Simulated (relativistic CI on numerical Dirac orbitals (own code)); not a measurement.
## Relativistic CI calculation, with input and output: W⁵⁺

W⁵⁺. Computed at this level: Dirac-Coulomb-Breit CI, KLI orbitals optimised for each configuration, model QED (radiative potential, 1s self-energy scaled to tabulated hydrogen-like ionisation energies), valence Slater integrals scaled by 0.7, multiplet model of photoemission in the sudden approximation in a parametric crystal field (relativistic CI on numerical Dirac orbitals, in-house).

## Key numbers

| quantity | value |
| --- | --- |
| outcome | converged |
| hardware | 1 CPU thread, shared host |

## Remarks

To bear in mind: free-ion energies without screening by ligands, so binding energies differ from solids by tens of eV.

## The input
```
atom W  Z=74  charge=5  electrons=69
nucleus A=184  rms_radius_fm=5.3658
hamiltonian dirac-coulomb  breit=on  qed=on  c_scale=1
orbitals kli  potential=per-configuration
slater_scale 0.7
correlation none
mixing on
configurations
  [Xe] 4f14 5d
  [Kr] 4d10 4f14 5s2 5p5 5d
end
photoemission 5p T=80 lorentz=1.05 gauss=0.6
crystal_field Oh 10Dq=62700
```

The program writes its results to a structured record and prints no log; tables and figures of this report are taken from that record.

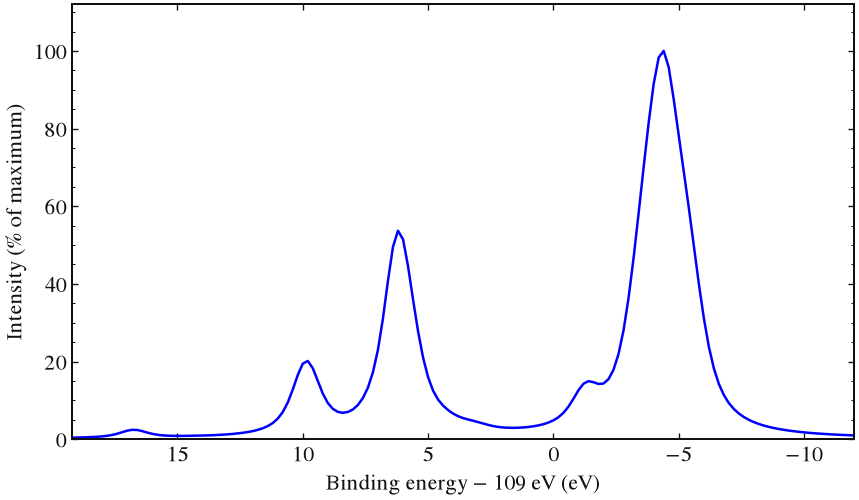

*5p photoemission of W VI (W⁵⁺), [Xe] 4f¹⁴ 5d, in a field of Oh symmetry with 10Dq = 62,700 cm⁻¹. Multiplet model: relativistic Dirac–Coulomb–Breit theory, one configuration a step, Slater integrals scaled by 0.7, 80 K, Voigt broadening (Lorentzian 1.05 eV, Gaussian 0.6 eV full widths), computed with a radial Dirac CI code.*

The main maxima lie at 104.6 eV (100), 107.6 eV (15), 115.2 eV (54) and 118.8 eV (20), heights in % of the largest; the centroid is at 108.6 eV. The ground state has S = 0.50.
